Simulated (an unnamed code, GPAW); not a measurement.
**2H-NbOSe under honeycomb BP, AB in an electric field**

Aim: the dipole that a field along the normal induces in 2H-NbOSe under honeycomb BP, AB.

Main program and level: GPAW 26.7.0 and the unnamed code; unnamed-code plane waves; layer without images along its normal, relaxation of atoms and in-plane cell, with D3(BJ) dispersion, in the first sound run; inputs show where later runs differ.

## Step 1: Starting point

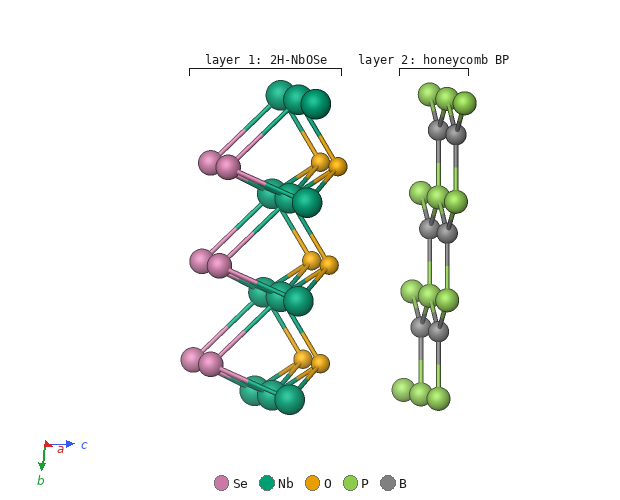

The starting structure, seen from the side, with the c axis across the page (selenium pink, niobium teal, oxygen orange, phosphorus green, boron grey). 2×3×1 cells are drawn. Bonds to atoms that aren't drawn are left out. Some periodic images of atoms are drawn too.

The cell holds 5 atoms: 1 Se, 1 Nb, 1 O, 1 P and 1 B. Cell: a = 3.210 Å, b = 3.210 Å, c = 24.109 Å, α = 90.0°, β = 90.0°, γ = 120.0°. Regions: layer 1: 2H-NbOSe, 3 atoms (1 Se, 1 Nb and 1 O); layer 2: honeycomb BP, 2 atoms (1 P and 1 B). Vacuum lies along c.

## Step 2: Relaxation

The atoms are relaxed first, since the surface dipole, and with it the work function, follows the positions of the outer layers.

File input.yaml:

```yaml
crystal:
  lattice:
    - [3.210116, 0.0, 0.0]
    - [-1.605058, 2.7800420051, 0.0]
    - [0.0, 0.0, 24.109287071]
  atoms:
    - { symbol: Se, position: [0.3333333333, 0.6666666667, 0.3733001301] }
    - { symbol: Nb, position: [0.0, 0.0, 0.4545078798] }
    - { symbol: O, position: [0.3333333333, 0.6666666667, 0.5001926036] }
    - { symbol: P, position: [0.0, 0.0, 0.6266998699] }
    - { symbol: B, position: [0.6666666667, 0.3333333333, 0.6266998699] }
  periodic: [true, true, false]
kpoints:
  mp_grid: { grid: [12, 12, 1] }
hamiltonian:
  xc: pbe
  dispersion: d3bj
scf:
  occupations: { method: fermi_dirac, width: 0.05 }
relax:
  f_tol: 0.01
  max_steps: 90
  cell: {}
```

Command:

```bash
$ dft run input.yaml --threads 4 --pin off --max-ram 8192MiB --backend cpu --events-out ev --progress --plain --runs-dir out
```

Numbers of over 12 decimals in the logs are rounded to 6 here.

What it wrote:

```text
Warning: crystal.periodic: the lattice vector that does not repeat stood 0.000° off the slab's normal, 24.109 Å along it as the deck builds it. The run solves the slab on a vector along the normal, 36.019 Å long, with every atom where it was (on the deck's vector they left 18.00 Å outside them, and the widest stretch free of ions among them is 3.05 Å). A fractional position that the run reports is one of the run's ce [...]
crystal.periodic: the lattice vector that does not repeat stood 0.000° off the slab's normal, 24.109 Å along it as the deck builds it. The run solves the slab on a vector along the normal, 36.019 Å long, with every atom where it was (on the deck's vector they left 18.00 Å outside them, and the widest stretch free of ions among them is 3.05 Å). A fractional position that the run reports is one of the run's cell, which [...]
Engine: dft, aarch64-unknown-linux-gnu
Pseudopotentials: kind: paw
Pseudopotential: Se, paw, valence charge 16, recommended cutoff 420 eV (normal), Se.paw
Pseudopotential: Nb, paw, valence charge 13, recommended cutoff 420 eV (normal), Nb.paw
Pseudopotential: O, paw, valence charge 6, recommended cutoff 420 eV (normal), O.paw
Pseudopotential: P, paw, valence charge 5, recommended cutoff 420 eV (normal), P.paw
Pseudopotential: B, paw, valence charge 3, recommended cutoff 420 eV (normal), B.paw
Functional definition: PBE
  parameter kappa = 0.804
  parameter beta = 0.066725
  exchange = pbe_x(kappa = kappa, mu = beta*pi^2/3)
  correlation = pbe_c(beta = beta)
Crystal: 5 atoms, lattice volume = 321.439 Å³
Basis set: ecut = 420 eV, 6349 PW (Γ), exchange–correlation on 48×48×486 points (8 copies of the dense FFT grid, shifted against one another)
Bands: 27, of which v1, the nominal top of the filled ones, is band 22 counted from 1 (21 counted from 0)
Symmetry: 6 space group operations
Space group: P3m1 (ITA 156), of the structure as read, at distance tolerance 6.9e-5 Å
k-points: 19 of 144 (time reversal used)
Non-local potential: Se, projectors of the file, l = 0: 2, l = 1: 2, l = 2: 3, l = 3: 1
Non-local potential: Nb, projectors of the file, l = 0: 3, l = 1: 2, l = 2: 2, l = 3: 1
Non-local potential: O, projectors of the file, l = 0: 2, l = 1: 2, l = 2: 1
Non-local potential: P, projectors of the file, l = 0: 2, l = 1: 2, l = 2: 2
Non-local potential: B, projectors of the file, l = 0: 2, l = 1: 2, l = 2: 1
PAW form: soft (Blöchl's): semilocal exchange-correlation on the pseudo side does not see the compensation charge
PAW one-centre angular grid: Se, 590 points (default); XC on 64 Gauss nodes
PAW one-centre angular grid: Nb, 590 points (default); XC on 64 Gauss nodes
PAW one-centre angular grid: O, 110 points (default); XC on 64 Gauss nodes
PAW one-centre angular grid: P, 110 points (default); XC on 64 Gauss nodes
PAW one-centre angular grid: B, 110 points (default); XC on 64 Gauss nodes
Initial density: superposition of atomic densities (neutral atoms: chi_scale 0, normalization atom), corrected by the library's trained network
Initial wavefunctions: pseudopotential atomic-orbital guess
Functional: x = pbe(κ = 0.804, μ = 0.219515), c = pbe(β = 0.066725)
SCF iter   1: F=—  HF=-11503.493054 eV  |F-HF|=—  |Δ(HF+E_count)|=         —  Δρ=5.93e-3  dr2=9.32e-1  ethr=1.77e-3  ⟨swp⟩=13.8  Hψ=3958  notcnv=0
preconditioner: auto → LDOS  [metal: Δε(μ)=0.028 eV  Ē_g=8.829 eV  σ=0.050 eV  W_gap=0.14  n_scr=22 (ndim 8)  ℏωp=10.4 eV  f_vac=0.719  D(μ)=5.51/eV (n_scr^D=20)  β→1.0]
SCF iter   2: F=—  HF=-11503.444578 eV  |F-HF|=—  |Δ(HF+E_count)|=   4.85e-2  Δρ=3.92e-3  dr2=1.40e-1  ethr=1.77e-3  ⟨swp⟩=2.6  Hψ=781  notcnv=0  defer=18
SCF iter   3: F=—  HF=-11503.432764 eV  |F-HF|=—  |Δ(HF+E_count)|=   1.18e-2  Δρ=2.22e-3  dr2=9.88e-2  ethr=3.26e-4  ⟨swp⟩=3.5  Hψ=950  notcnv=0  defer=19
SCF iter   4: F=—  HF=-11503.425948 eV  |F-HF|=—  |Δ(HF+E_count)|=   6.82e-3  Δρ=9.68e-4  dr2=8.30e-3  ethr=2.30e-4  ⟨swp⟩=2.6  Hψ=756  notcnv=0  defer=18
SCF iter   5: F=—  HF=-11503.425606 eV  |F-HF|=—  |Δ(HF+E_count)|=   3.42e-4  Δρ=5.17e-4  dr2=1.58e-3  ethr=1.93e-5  ⟨swp⟩=2.9  Hψ=859  notcnv=0  defer=18
SCF iter   6: F=—  HF=-11503.425808 eV  |F-HF|=—  |Δ(HF+E_count)|=   2.02e-4  Δρ=2.42e-4  dr2=3.52e-4  ethr=3.66e-6  ⟨swp⟩=3.3  Hψ=835  notcnv=0  defer=18
SCF iter   7: F=—  HF=-11503.425818 eV  |F-HF|=—  |Δ(HF+E_count)|=   1.02e-5  Δρ=1.06e-4  dr2=8.32e-5  ethr=8.19e-7  ⟨swp⟩=2.7  Hψ=919  notcnv=0  defer=18
SCF iter   8: F=—  HF=-11503.425860 eV  |F-HF|=—  |Δ(HF+E_count)|=   4.15e-5  Δρ=4.55e-5  dr2=8.69e-6  ethr=1.93e-7  ⟨swp⟩=2.8  Hψ=822  notcnv=0  defer=18
SCF iter   9: F=—  HF=-11503.425864 eV  |F-HF|=—  |Δ(HF+E_count)|=   4.57e-6  Δρ=2.39e-5  dr2=2.03e-6  ethr=2.02e-8  ⟨swp⟩=3.3  Hψ=992  notcnv=0  defer=18
SCF iter  10: F=—  HF=-11503.425868 eV  |F-HF|=—  |Δ(HF+E_count)|=   4.03e-6  Δρ=1.29e-5  dr2=4.02e-7  ethr=4.72e-9  ⟨swp⟩=3.2  Hψ=890  notcnv=0  defer=18
SCF iter  11: F=—  HF=-11503.425871 eV  |F-HF|=—  |Δ(HF+E_count)|=   2.24e-6  Δρ=5.93e-6  dr2=1.16e-7  ethr=2.33e-10  ⟨swp⟩=7.1  Hψ=2335  notcnv=0
SCF iter  12: F=-11503.425871 eV  HF=-11503.425871 eV  |F-HF|=2.34e-7  |Δ(HF+E_count)|=   4.87e-7  Δρ=2.35e-6  dr2=1.78e-8  ethr=2.33e-10  ⟨swp⟩=5.5  Hψ=1858  notcnv=0
SCF 1 converged in 12 iterations: F = -11503.425871 eV  dr2 = 1.78e-8
  greatest PAW one-centre occupation: 1.000 electrons in one spin orbital (limit 2), on the Se atom at site 0 (counted from 0), in its partial waves of l = 2
relax step   1: F+E_penalty+E_count = -11503.42587125 eV  Δ(F+E_penalty+E_count) = +0.000e0 eV  max|allowed force component| = 1.933e0 eV/Å  Δτ_max = 0.0000 Å  P = -4.388 N/m  Ω = 321.439 Å³  fix = [c, alpha, beta]  reactions: c -0.000 N/m  (12 SCF iters, dr2 threshold 1.00e-7 eV, accepted)
Crystal: 5 atoms, lattice volume = 320.384 Å³
Initial density: handed on by an earlier stage of this run
Initial wavefunctions: those handed on with the density
iter 1 solved again at ethr=4.47e-4 eV; its pass at ethr=3.10e-3 eV (dr2=1.92e-1 eV) is discarded
SCF iter   1: F=—  HF=-11503.591838 eV  |F-HF|=—  |Δ(HF+E_count)|=         —  Δρ=6.18e-3  dr2=2.00e-1  ethr=4.47e-4  ⟨swp⟩=2.1  Hψ=3993  notcnv=0
preconditioner: auto → LDOS  [metal: Δε(μ)=0.049 eV  Ē_g=9.268 eV  σ=0.050 eV  W_gap=0.24  n_scr=22 (ndim 8)  ℏωp=10.4 eV  f_vac=0.724  D(μ)=4.96/eV (n_scr^D=18)  β→1.0]
SCF iter   2: F=—  HF=-11503.553628 eV  |F-HF|=—  |Δ(HF+E_count)|=   3.82e-2  Δρ=2.09e-3  dr2=2.61e-2  ethr=4.47e-4  ⟨swp⟩=2.9  Hψ=978  notcnv=0
[...]
SCF iter   2: F=—  HF=-11503.755852 eV  |F-HF|=—  |Δ(HF+E_count)|=   1.97e-2  Δρ=6.15e-3  dr2=4.81e-1  ethr=1.00e-3  ⟨swp⟩=4.6  Hψ=1250  notcnv=0  defer=3
SCF iter   3: F=—  HF=-11503.651428 eV  |F-HF|=—  |Δ(HF+E_count)|=   1.04e-1  Δρ=1.60e-3  dr2=2.05e-2  ethr=1.00e-3  ⟨swp⟩=3.8  Hψ=949  notcnv=0  defer=7
SCF iter   4: F=—  HF=-11503.651069 eV  |F-HF|=—  |Δ(HF+E_count)|=   3.59e-4  Δρ=7.86e-4  dr2=6.39e-3  ethr=4.77e-5  ⟨swp⟩=2.8  Hψ=1036  notcnv=0  defer=9
SCF iter   5: F=—  HF=-11503.651046 eV  |F-HF|=—  |Δ(HF+E_count)|=   2.35e-5  Δρ=3.67e-4  dr2=1.43e-3  ethr=1.49e-5  ⟨swp⟩=1.9  Hψ=660  notcnv=0  defer=9
SCF iter   6: F=—  HF=-11503.650989 eV  |F-HF|=—  |Δ(HF+E_count)|=   5.65e-5  Δρ=1.58e-4  dr2=1.69e-4  ethr=3.31e-6  ⟨swp⟩=2.9  Hψ=817  notcnv=0  defer=9
SCF iter   7: F=—  HF=-11503.651058 eV  |F-HF|=—  |Δ(HF+E_count)|=   6.87e-5  Δρ=6.16e-5  dr2=2.45e-5  ethr=3.92e-7  ⟨swp⟩=3.0  Hψ=866  notcnv=0  defer=9
SCF iter   8: F=—  HF=-11503.651064 eV  |F-HF|=—  |Δ(HF+E_count)|=   5.80e-6  Δρ=3.43e-5  dr2=5.79e-6  ethr=5.69e-8  ⟨swp⟩=3.1  Hψ=887  notcnv=0  defer=9
SCF iter   9: F=—  HF=-11503.651065 eV  |F-HF|=—  |Δ(HF+E_count)|=   1.39e-6  Δρ=1.46e-5  dr2=1.08e-6  ethr=1.35e-8  ⟨swp⟩=2.9  Hψ=781  notcnv=0  defer=9
SCF iter  10: F=-11503.651068 eV  HF=-11503.651067 eV  |F-HF|=6.99e-7  |Δ(HF+E_count)|=   1.83e-6  Δρ=5.77e-6  dr2=1.14e-7  ethr=1.16e-9  ⟨swp⟩=6.4  Hψ=2175  notcnv=0
SCF 3 converged in 10 iterations: F = -11503.651068 eV  dr2 = 1.14e-7
relax step   3: F+E_penalty+E_count = -11503.65106761 eV  Δ(F+E_penalty+E_count) = -9.592e-2 eV  max|allowed force component| = 3.850e-1 eV/Å  Δτ_max = 0.1948 Å  P = -0.756 N/m  Ω = 320.109 Å³  energy of the carried Pulay correction = +3.977e-4 eV  fix = [c, alpha, beta]  reactions: c -0.000 N/m  (10 SCF iters, dr2 threshold 5.00e-7 eV, accepted)
[...]
relax step   4: F+E_penalty+E_count = -11503.65296719 eV  Δ(F+E_penalty+E_count) = -1.900e-3 eV  max|allowed force component| = 1.840e-1 eV/Å  Δτ_max = 0.1950 Å  P = -0.625 N/m  Ω = 320.054 Å³  energy of the carried Pulay correction = +4.142e-4 eV  fix = [c, alpha, beta]  reactions: c -0.000 N/m  (10 SCF iters, dr2 threshold 5.00e-7 eV, accepted)
[...]
relax step   5: F+E_penalty+E_count = -11503.66116079 eV  Δ(F+E_penalty+E_count) = -8.194e-3 eV  max|allowed force component| = 1.097e-1 eV/Å  Δτ_max = 0.0907 Å  P = -0.093 N/m  Ω = 319.827 Å³  energy of the carried Pulay correction = +4.819e-4 eV  fix = [c, alpha, beta]  reactions: c -0.000 N/m  (8 SCF iters, dr2 threshold 5.00e-7 eV, accepted)
[...]
relax step   6: F+E_penalty+E_count = -11503.66186358 eV  Δ(F+E_penalty+E_count) = -7.028e-4 eV  max|allowed force component| = 3.458e-2 eV/Å  Δτ_max = 0.0369 Å  P = -0.015 N/m  Ω = 319.737 Å³  energy of the carried Pulay correction = +5.090e-4 eV  fix = [c, alpha, beta]  reactions: c -0.000 N/m  (7 SCF iters, dr2 threshold 5.00e-7 eV, accepted)
[...]
relax step   7: F+E_penalty+E_count = -11503.66196005 eV  Δ(F+E_penalty+E_count) = -9.647e-5 eV  max|allowed force component| = 1.802e-3 eV/Å  Δτ_max = 0.0073 Å  P = +0.012 N/m  Ω = 319.728 Å³  energy of the carried Pulay correction = +5.118e-4 eV  fix = [c, alpha, beta]  reactions: c +0.000 N/m  (7 SCF iters, dr2 threshold 7.48e-8 eV, accepted)
Initial wavefunctions: pseudopotential atomic-orbital guess (no wavefunctions were taken with the density)
iter 1 solved again at ethr=8.87e-8 eV; its pass at ethr=3.10e-3 eV (dr2=3.81e-5 eV) is discarded
SCF iter   1: F=—  HF=-11503.661434 eV  |F-HF|=—  |Δ(HF+E_count)|=         —  Δρ=1.36e-5  dr2=1.33e-7  ethr=8.87e-8  ⟨swp⟩=6.6  Hψ=6644  notcnv=0
preconditioner: auto → LDOS  [metal: Δε(μ)=0.016 eV  Ē_g=9.244 eV  σ=0.050 eV  W_gap=0.08  n_scr=22 (ndim 8)  ℏωp=10.4 eV  f_vac=0.727  D(μ)=5.33/eV (n_scr^D=18)  β→1.0]
SCF iter   2: F=—  HF=-11503.661428 eV  |F-HF|=—  |Δ(HF+E_count)|=   6.12e-6  Δρ=3.54e-6  dr2=2.54e-8  ethr=3.09e-10  ⟨swp⟩=4.1  Hψ=1386  notcnv=0
SCF iter   3: F=—  HF=-11503.661428 eV  |F-HF|=—  |Δ(HF+E_count)|=   4.03e-8  Δρ=7.95e-7  dr2=2.90e-9  ethr=5.90e-11  ⟨swp⟩=3.6  Hψ=1185  notcnv=0
SCF iter   4: F=—  HF=-11503.661428 eV  |F-HF|=—  |Δ(HF+E_count)|=   1.60e-8  Δρ=3.39e-7  dr2=9.28e-10  ethr=6.75e-12  ⟨swp⟩=2.7  Hψ=976  notcnv=0
SCF iter   5: F=—  HF=-11503.661428 eV  |F-HF|=—  |Δ(HF+E_count)|=   8.53e-9  Δρ=1.69e-7  dr2=3.25e-10  ethr=2.16e-12  ⟨swp⟩=2.6  Hψ=759  notcnv=0
SCF iter   6: F=—  HF=-11503.661428 eV  |F-HF|=—  |Δ(HF+E_count)|=   4.48e-9  Δρ=1.06e-7  dr2=6.64e-11  ethr=1.00e-12  ⟨swp⟩=2.5  Hψ=743  notcnv=0
SCF iter   7: F=-11503.661428 eV  HF=-11503.661428 eV  |F-HF|=2.31e-10  |Δ(HF+E_count)|=  3.46e-10  Δρ=5.50e-8  dr2=1.61e-11  ethr=1.00e-12  ⟨swp⟩=10.1  Hψ=3234  notcnv=0
SCF 8 converged in 7 iterations: F = -11503.661428 eV  dr2 = 1.61e-11
relax step   8: F+E_penalty+E_count = -11503.66142765 eV  Δ(F+E_penalty+E_count) = +5.324e-4 eV  max|allowed force component| = 1.748e-3 eV/Å  Δτ_max = 0.0000 Å  P = -0.000 N/m  Ω = 319.728 Å³  fix = [c, alpha, beta]  reactions: c -0.000 N/m  stress off target by 3.09e-4 N/m on what of the cell is left free  SCF on the basis re-selected at this cell (its energy is not comparable with the rows above)  (7 SCF iters)
basis re-selected at this cell: Δ(F+E_penalty+E_count) = +5.324e-4 eV, ΔP = -0.012 N/m vs the last step (what re-selecting the basis moved, of the pressure what is left beyond the Pulay correction that the steps carried, after the strain that the cell walked since its last selection, with what the two solves' SCF thresholds leave and, on support functions, any second-order correction that the steps lacked; it is no m [...]
SCF converged after 7 iterations
Free energy (F): -11503.661428 eV
Harris-Foulkes:  -11503.661428 eV  (|F-HF|=2.31e-10)
Internal energy: -11503.621213 eV  (E = F + TS)
E sigma→0 (E₀):  -11503.641320 eV
Entropy (-TS):   -0.040215 eV (-8.043 meV/atom)
Fermi energy:    -5.193625 eV
--- Per-component energies (eV) ---
  E_band       = -1153.703858
  E_kinetic    = 807.127641
  E_local      = -128913.540155  (includes V_loc(G=0)·N_el)
  E_nonlocal   = -383.403544
  E_hartree    = 63886.687119
  E_xc         = -447.238511
  E_vxc        = -504.125635  (∫ρ·V_xc dr)
  E_paw        = -5789.848328  (= ΣΔE_a)
  E_vpaw       = 66.862072  (= ΣTr[D̂ρ^β])
  E_aug_tail   = 0.001858  (compensation charges beyond the density's cutoff)
  E_ewald      = 59337.846941
  E_disp       = -1.254232  (pairwise vdW)
  E_smearing   = -0.040215  (= −TS)
  E_closure    = 0.000000  (closes the sum)
  Σ components = -11503.661428   (vs F -11503.661428, Δ=0.00e0)
--- Forces (eV/Å), atoms counted from 1 ---
  atom   1  Se     0.00000000     0.00000000     0.00015054
  atom   2  Nb     0.00000000     0.00000000     0.00016050
  atom   3  O      0.00000000     0.00000000    -0.00174805
  atom   4  P      0.00000000     0.00000000     0.00059011
  atom   5  B      0.00000000     0.00000000     0.00084573
  max |Σ_I F_I| component: 1.17e-6 eV/Å
--- 2D stress c σ (N/m, compression-positive) ---
       -0.000309       0.000000      -0.000000
        0.000000      -0.000309      -0.000000
       -0.000000      -0.000000      -0.000000
  P = ½ c Tr σ = -0.0003 N/m
--- Relaxed structure (7 steps of the walk, 7 accepted, 1 SCFs on fresh bases) ---
  F+E_penalty+E_count = -11503.66142765 eV   max|allowed force component| = 1.748e-3 eV/Å   (the final SCF, on the basis selected at the relaxed cell)
  cell:  # Å, volume = 319.7278 Å³
    - [3.201560, 0, 0]
    - [-1.600780, 2.772632, 0]
    - [0, 0, 36.018574]
  atoms:
    - { symbol: Se, position: [0.333333, 0.666667, 0.255642] }
    - { symbol: Nb, position: [5.470647026286586e-17, 4.4408920969819904e-18, 0.306241] }
    - { symbol: O, position: [0.333333, 0.666667, 0.333895] }
    - { symbol: P, position: [4.6548134906251545e-17, 4.440892096981957e-18, 0.415828] }
    - { symbol: B, position: [0.666667, 0.333333, 0.416273] }
```

Wall time 40 s (4 threads of Arm Neoverse V1, shared host); peak memory 0.69 GiB.

This run has no spin polarisation although its electron count is odd.

The steps of the relaxation:

| step | energy less that of the first step (eV) | largest force component (eV/Å) | volume (Å³) |
| --- | --- | --- | --- |
| 1 | 0.0000 | 1.9335 | 321.44 |
| 2 | -0.1293 | 1.8129 | 320.38 |
| 3 | -0.2252 | 0.3850 | 320.11 |
| 4 | -0.2271 | 0.1840 | 320.05 |
| 5 | -0.2353 | 0.1097 | 319.83 |
| 6 | -0.2360 | 0.0346 | 319.74 |
| 7 | -0.2361 | 0.0018 | 319.73 |
| 8* | -0.2356 | 0.0017 | 319.73 |

Relaxation steps marked * repeat the geometry before them on a plane-wave basis chosen anew for their cell, so energy and pressure can jump there.

The run keeps the 6 symmetry operations that it works with, so distortions that break them were not tested.

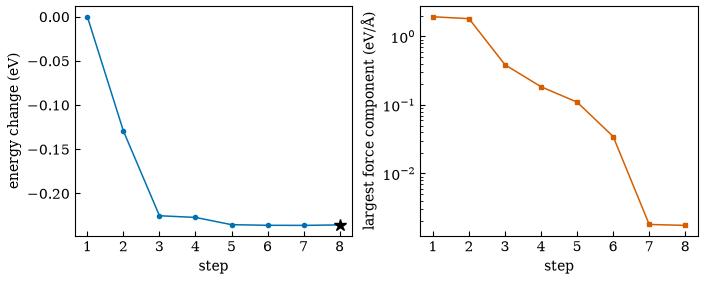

Energy and largest force along the relaxation. Stars mark steps on a basis chosen anew.

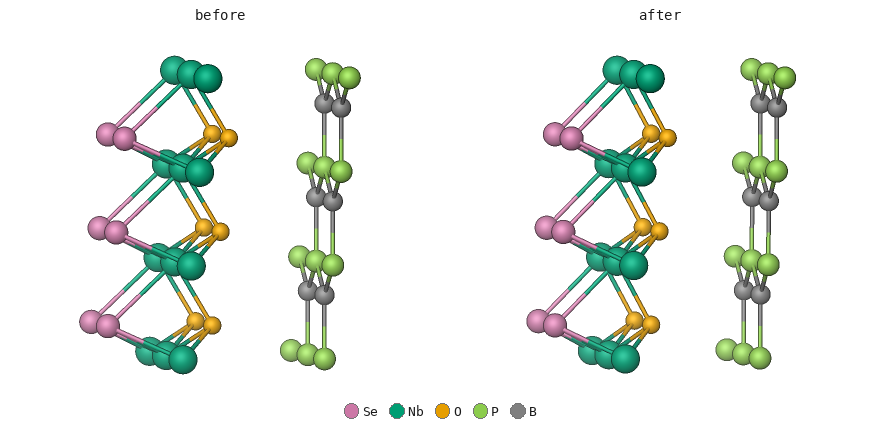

The structure before and after the relaxation, drawn at the same scale. Bonds to atoms that aren't drawn are left out.

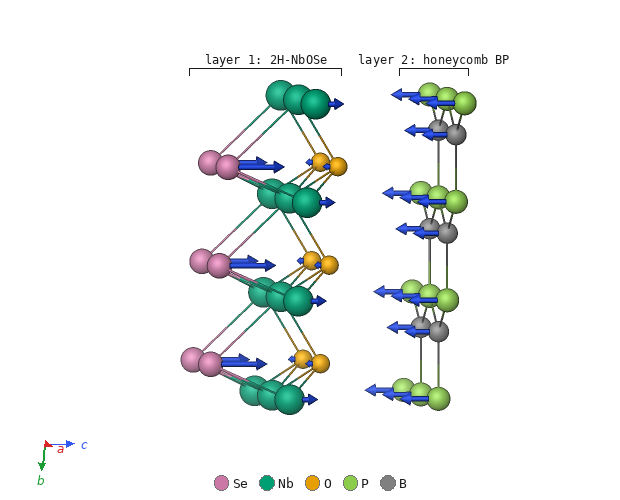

Displacements in the relaxation, exaggerated, measured against the changing cell; the longest in the cell stands for 0.21 Å. Bonds to atoms that aren't drawn are left out. 2×3×1 cells are drawn. Some periodic images of atoms are drawn too.

| cell as run | before | after | change |
| --- | --- | --- | --- |
| a (Å) | 3.210 | 3.202 | -0.3 % |
| b (Å) | 3.210 | 3.202 | -0.3 % |

The atoms that moved most (Å, along periodic axes as changes of fractional coordinates times the final cell, across vacuum about the mean position):

| atom | dx | dy | dz | length |
| --- | --- | --- | --- | --- |
| Se1 | 0.000 | 0.000 | 0.208 | 0.208 |
| P4 | 0.000 | 0.000 | -0.132 | 0.132 |
| B5 | 0.000 | 0.000 | -0.116 | 0.116 |
| Nb2 | 0.000 | 0.000 | 0.073 | 0.073 |
| O3 | 0.000 | 0.000 | -0.033 | 0.033 |

The relaxed structure:

```cif
data_structure
_symmetry_space_group_name_H-M 'P 1'
_symmetry_Int_Tables_number 1
_cell_length_a 3.2016
_cell_length_b 3.2016
_cell_length_c 36.0186
_cell_angle_alpha 90.000
_cell_angle_beta 90.000
_cell_angle_gamma 120.000
_cell_volume 319.73
loop_
_atom_site_label
_atom_site_type_symbol
_atom_site_fract_x
_atom_site_fract_y
_atom_site_fract_z
_atom_site_occupancy
Se1 Se 0.33333 0.66667 0.25564 1
Nb2 Nb 0.00000 0.00000 0.30624 1
O3 O 0.33333 0.66667 0.33389 1
P4 P 0.00000 0.00000 0.41583 1
B5 B 0.66667 0.33333 0.41627 1
```

Numbers from this step:

| Item | Value |
| --- | --- |
| free energy | -11503.6614 eV |
| smearing term TS | 0.04021 eV |
| symmetry operations | 6 |

The relaxation lowered the energy of the cell by 0.236 eV.

(Part 1 of 2 ends here.)

[Logs are printed without paths, hosts, clocks, repeated set-up lines and the standing remarks that a program may print on its own settings, such as how far it seeks lower states.]

[Hosts, paths, dates, database ids (printed as entryN), source tags and the programs' standing remarks are cut or masked in the printed files.]
